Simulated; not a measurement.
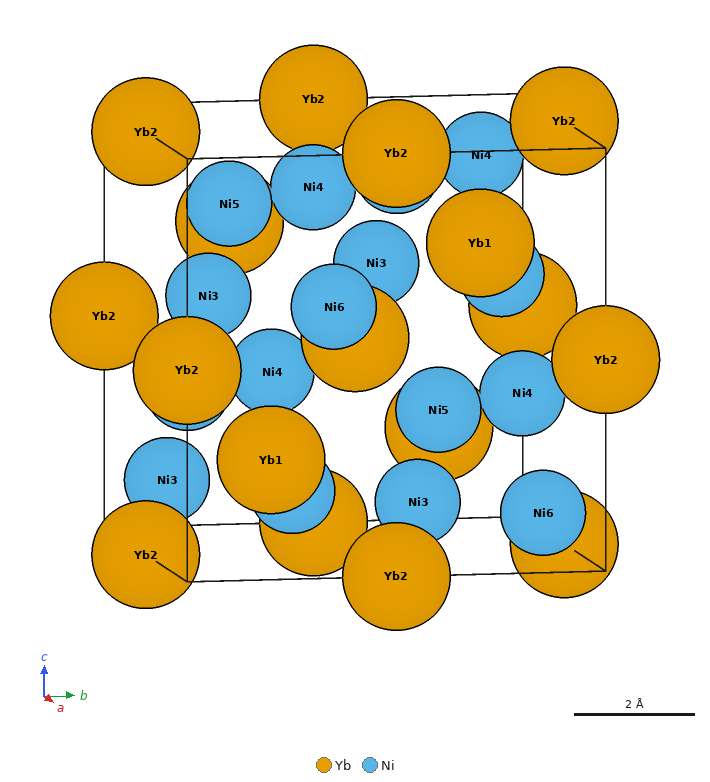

*The structure as given in the input (spheres-only view of the cell 4 times as large as that of the calculation, set on its symmetry axes, seen slightly off an axis; atoms are numbered from 1 in the order of the input). An atom can appear more than once, as a periodic image.*

# Single-point calculation of YbNi$_{2}$ (part 1 of 3)

The run: single-point calculation of YbNi$_{2}$ (6 atoms in the cell). Method and program: DFT PBEsol, scalar-relativistic, plane waves, PAW, spin-polarised.

The structure was built on a prototype by a generator; it need not be a known phase. Figures and captions count atoms from 1; the log counts them from 0 in places.

## Input file
```yaml
crystal:
  lattice:
    - [0.0, 3.56129579, 3.56129579]
    - [3.56129579, 0.0, 3.56129579]
    - [3.56129579, 3.56129579, 0.0]
  atoms:
    - { symbol: Yb, position: [0.75, 0.75, 0.75] }
    - { symbol: Yb, position: [0.5, 0.5, 0.5] }
    - { symbol: Ni, position: [0.125, 0.125, 0.125], spin: 0.8 }
    - { symbol: Ni, position: [0.625, 0.125, 0.125], spin: 0.8 }
    - { symbol: Ni, position: [0.125, 0.625, 0.125], spin: 0.8 }
    - { symbol: Ni, position: [0.125, 0.125, 0.625], spin: 0.8 }
basis:
  ecutwfc: 420
kpoints:
  mp_grid: { grid: [4, 4, 4] }
hamiltonian:
  xc: pbesol
scf:
  occupations: { method: gaussian, width: 0.1 }
  lower_state_search: "off"
output:
  forces: true
  stress: true
  eigenvalues: true
  populations: true
  hubbard: { sites: [{ species: Yb, l: f }] }
magnetization:
  spin_polarized: true
```

Run on 8 threads of Arm Neoverse V2, 24 GiB of memory available, shared host.

Launch command:
```bash
dft run input.yaml --threads 8 --pin off --max-ram 14336MiB --backend cpu --events-out ev --progress --plain --runs-dir out
```

## Output
```
Yb: projections on atomic orbitals take those of the free atom [Kr 4d10] 4f14 5s2 5p6 5d0 6s2, of charge +0.00 (hamiltonian.pseudopotentials.projection_atoms); the dataset's partial waves leave at most 1.5e-4 of an orbital's norm unspanned inside its sphere
Engine: dft, aarch64-unknown-linux-gnu
Pseudopotentials: kind: paw
Pseudopotential: Yb, paw, valence charge 24, recommended cutoff 420 eV (normal), Yb.paw
Pseudopotential: Ni, paw, valence charge 18, recommended cutoff 420 eV (normal), Ni.paw
Functional definition: PBEsol
  exchange = pbesol_x
  correlation = pbesol_c
Crystal: 6 atoms, lattice volume = 90.335 Å³
Basis set: ecut = 420 eV, 1807 PW (Γ), exchange–correlation on 72×72×72 points (8 copies of the dense FFT grid, shifted against one another)
Bands: 74, of which v1, the nominal top of the filled ones, is band 60 counted from 1 (59 counted from 0)
Symmetry: 48 space group operations
Space group: Fd-3m (ITA 227), of the structure as read, at distance tolerance 4.5e-5 Å
Magnetic group: BNS 227.128 (UNI 1630), of the structure as read, at distance tolerance 4.5e-5 Å
k-points: 8 of 64
Non-local potential: Yb, projectors of the file, l = 0: 3, l = 1: 2, l = 2: 2, l = 3: 3
Non-local potential: Ni, projectors of the file, l = 0: 3, l = 1: 2, l = 2: 3, l = 3: 1
PAW form: soft (Blöchl's): semilocal exchange-correlation on the pseudo side does not see the compensation charge
PAW frozen core: Yb, regenerated for the run's functional, and the local potential with it (the file was generated under x = pbe(κ = 0.804, μ = 0.2195149727645171), c = pbe(β = 0.06672455060314922))
PAW frozen core: Ni, regenerated for the run's functional, and the local potential with it (the file was generated under x = pbe(κ = 0.804, μ = 0.2195149727645171), c = pbe(β = 0.06672455060314922))
PAW one-centre angular grid: Yb, 590 points (default); XC on 64 Gauss nodes
PAW one-centre angular grid: Ni, 590 points (default); XC on 64 Gauss nodes
Initial density: superposition of atomic densities (chi_scale 0.1, normalization cell)
Starting moments: Σ|m| = 3.2 μB on 4 of 6 sites
Initial wavefunctions: pseudopotential atomic-orbital guess
Functional: x = pbesol(κ = 0.804, μ = 0.12345679012345678), c = pbesol(β = 0.046)
```

Timing: the PBEsol single point behind this (6 atoms in its input) took 4.7 s of wall time on 8 threads of Arm Neoverse V2. The machine was shared with other jobs. The program was a development build.
